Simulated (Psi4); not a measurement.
# BHLYP/def2-TZVPP run of H3NO (hydroxylamine)

Aim: the vertical ionisation energy of H3NO (hydroxylamine) at BHLYP/def2-TZVPP, from 2 runs. 

The results are computed with Psi4 1.11.

1 further run of the same task is left out (set aside as unsound or not needed). Runs told in other sessions of the task aren't counted.

## (1) Starting point

H3NO has 5 atoms, charge 0, and is taken as a singlet. As SMILES, `NO`. The coordinates come from a PBE0-D4/def2-TZVP relaxation. This is one conformer, not always the lowest.

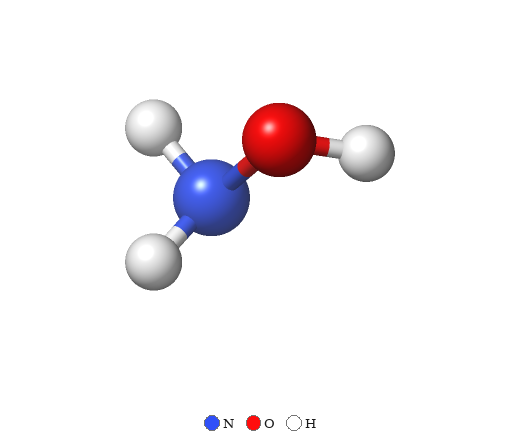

The structure, seen from a chosen angle (nitrogen blue, oxygen red, hydrogen white).

## (2) Energy and gradient at BHLYP/def2-TZVPP

The input, job.dat:

```
memory 2200 mb

molecule molecule1 {
  N     -0.165120    -0.361290    -0.321170
  O      0.364460     0.666040     0.508060
  H     -0.162690    -1.190020     0.266770
  H     -1.141650    -0.109840    -0.446210
  H      1.105010     0.995100    -0.007440
  symmetry c1
  no_reorient
  no_com
}

set globals {
  puream true
  e_convergence 1e-09
  d_convergence 1e-08
  scf_type pk
  dft_radial_points 99
  dft_spherical_points 590
}

E, wfn = gradient("bhhlyp/def2-TZVPP", return_wfn=True)
```

Started as:

```sh
$ psi4 job.dat job.out -n 1
```

job.out:

```text
[...]
  Running in c1 symmetry.
[...]
  Nuclear repulsion =   39.593666393662190
[...]
  Multiplicity = 1
[...]
  Nalpha       = 9
  Nbeta        = 9
[...]
    Number of basis functions: 104
[...]
   @RKS iter   1:  -131.58819586197518   -4.28447e-01   5.10438e-03 DIIS/ADIIS
[...]
   @RKS iter  10:  -131.70230252994543   -6.22435e-12   3.27059e-09 DIIS
[...]
    Orbital Energies [Eh]
    ---------------------
    Doubly Occupied:
       1A    -19.703953     2A    -14.835948     3A     -1.197703
       4A     -0.916384     5A     -0.583693     6A     -0.575204
       7A     -0.521312     8A     -0.375561     9A     -0.332866
[...]
  @RKS Final Energy:  -131.70230252994543
   => Energetics <=
    Nuclear Repulsion Energy =             39.5936663936621898
    One-Electron Energy =                -258.3181090491048053
    Two-Electron Energy =                  95.6222088843644116
    DFT Exchange-Correlation Energy =      -8.6000687588672449
    Empirical Dispersion Energy =           0.0000000000000000
    VV10 Nonlocal Energy =                  0.0000000000000000
    Total Energy =                       -131.7023025299454275
[...]
 Multipole Moments:
 ------------------------------------------------------------------------------------
     Multipole            Electronic (a.u.)      Nuclear  (a.u.)        Total (a.u.)
 ------------------------------------------------------------------------------------
 L = 1.  Multiply by 2.5417464519 to convert [e a0] to [Debye]
 Dipole X            :         -3.0631006            2.9489365           -0.1141641
 Dipole Y            :         -4.8949858            4.7139785           -0.1810073
 Dipole Z            :         -3.1948069            3.0791386           -0.1156683
 Magnitude           :                                                    0.2432617
[...]
  -Total Gradient:
     Atom            X                  Y                   Z
    ------   -----------------  -----------------  -----------------
       1        0.008135048016     0.002047872786    -0.008076260471
       2       -0.008234304403    -0.000278049651     0.010831878740
       3       -0.000235631675    -0.007084088930     0.005414452591
       4       -0.008634955922     0.002160599850    -0.000691989437
       5        0.008969409494     0.003153613316    -0.007477630489
[...]
```

Wall time 28 s (1 thread of Intel Xeon Platinum 8259CL at 2.50GHz (Skylake/Cascade Lake), shared host); peak memory 0.84 GiB.

## (3) The doublet cation: the energy at UBHLYP/def2-TZVPP

The input, input.inp:

```
memory 2200 mb

molecule system {
  1 2
  N     -0.165120    -0.361290    -0.321170
  O      0.364460     0.666040     0.508060
  H     -0.162690    -1.190020     0.266770
  H     -1.141650    -0.109840    -0.446210
  H      1.105010     0.995100    -0.007440
  symmetry c1
  no_reorient
  no_com
}

set {
  basis                def2-TZVPP
  reference            uks
  puream               true
  e_convergence        1e-09
  d_convergence        1e-08
  scf_type             pk
  dft_radial_points    99
  dft_spherical_points 590
  maxiter              100
}

result, w = energy("bhhlyp", return_wfn=True)
oeprop(w, "MULLIKEN_CHARGES", "WIBERG_LOWDIN_INDICES", "DIPOLE", title="BHHLYP")
print_variables()
```

Started as:

```sh
$ psi4 -n 1 input.inp input.out
```

input.out:

```text
[...]
  Running in c1 symmetry.
[...]
  Nuclear repulsion =   39.593666393662190
[...]
  Multiplicity = 2
[...]
  Nalpha       = 9
  Nbeta        = 8
[...]
    Number of basis functions: 104
[...]
   @UKS iter   1:  -131.27756048372586   -1.17812e-01   2.95654e-03 ADIIS/DIIS
[...]
   @UKS iter  15:  -131.31820837676392   -1.08002e-11   6.46445e-09 DIIS
[...]
   @S^2 Observed:                7.568775921E-01
[...]
    Orbital Energies [Eh]
    ---------------------
    Alpha Occupied:
       1A    -20.059879     2A    -15.280413     3A     -1.559007
       4A     -1.302011     5A     -0.958752     6A     -0.935893
       7A     -0.902084     8A     -0.764056     9A     -0.712032
    Alpha Virtual:
      10A     -0.188953    11A     -0.180581    12A     -0.116668
      13A     -0.109928    14A      0.071862    15A      0.080789
      16A      0.094227    17A      0.165385    18A      0.195611
      19A      0.224168    20A      0.233197    21A      0.254610
      22A      0.287797    23A      0.356631    24A      0.390027
      25A      0.423623    26A      0.476374    27A      0.568031
[...]
  @UKS Final Energy:  -131.31820837676392
   => Energetics <=
    Nuclear Repulsion Energy =             39.5936663936621898
    One-Electron Energy =                -251.8254358767652832
    Two-Electron Energy =                  89.3180761961181275
    DFT Exchange-Correlation Energy =      -8.4045150897789416
    Empirical Dispersion Energy =           0.0000000000000000
    VV10 Nonlocal Energy =                  0.0000000000000000
    Total Energy =                       -131.3182083767639199
  UHF NO Occupations:
  HONO-2 :    7  A 1.9994361
  HONO-1 :    8  A 1.9975942
[...]
 Multipole Moments:
 ------------------------------------------------------------------------------------
     Multipole            Electronic (a.u.)      Nuclear  (a.u.)        Total (a.u.)
 ------------------------------------------------------------------------------------
 L = 1.  Multiply by 2.5417464519 to convert [e a0] to [Debye]
 Dipole X            :         -3.0606834            2.9489365           -0.1117469
 Dipole Y            :         -5.0929137            4.7139785           -0.3789352
 Dipole Z            :         -3.4983518            3.0791386           -0.4192131
 Magnitude           :                                                    0.5760373
[...]
  Mulliken Charges: (a.u.)
   Center  Symbol    Alpha    Beta     Spin     Total
       1     N     3.80006  2.97504  0.82502  0.22491
       2     O     4.13301  3.96803  0.16497 -0.10104
       3     H     0.35641  0.35739 -0.00098  0.28619
       4     H     0.35637  0.35746 -0.00109  0.28618
       5     H     0.35415  0.34208  0.01207  0.30377
   Total alpha =  9.00000, Total beta =  8.00000, Total charge =  1.00000
  Wiberg Bond Indices using Orthogonal Lowdin Orbitals:
  Total Bond Index:
[...]
```

Wall time 35 s (1 thread of Intel Xeon Platinum 8259CL at 2.50GHz (Skylake/Cascade Lake), shared host); peak memory 0.84 GiB.

## (4) What came out

Level: BHLYP/def2-TZVPP.

| quantity | value |
| --- | --- |
| singlet H3NO: total energy | -131.70230 Eh |
| singlet H3NO: dipole moment | 0.62 D |
| singlet H3NO: HOMO energy | -9.06 eV |
| singlet H3NO: LUMO energy | 1.71 eV |
| singlet H3NO: HOMO–LUMO gap | 10.77 eV |
| singlet H3NO: largest force on an atom | 0.700 eV/Å |
| doublet cation: total energy | -131.31821 Eh |
| doublet cation: HOMO energy (highest over α and β) | -19.18 eV |
| doublet cation: LUMO energy (lowest over α and β) | -11.91 eV |
| doublet cation: ⟨S²⟩ | 0.757 |
| vertical ionisation energy (to the doublet cation) | 10.452 eV |

**Reading.** The vertical ionisation energy comes to 10.45 eV (1008 kJ/mol). The largest force (singlet H3NO) is 0.70 eV/Å: the shape isn't a stationary point for this species at this level. −ε(HOMO) before ionisation, 9.06 eV, is 1.39 eV below this ionisation energy.
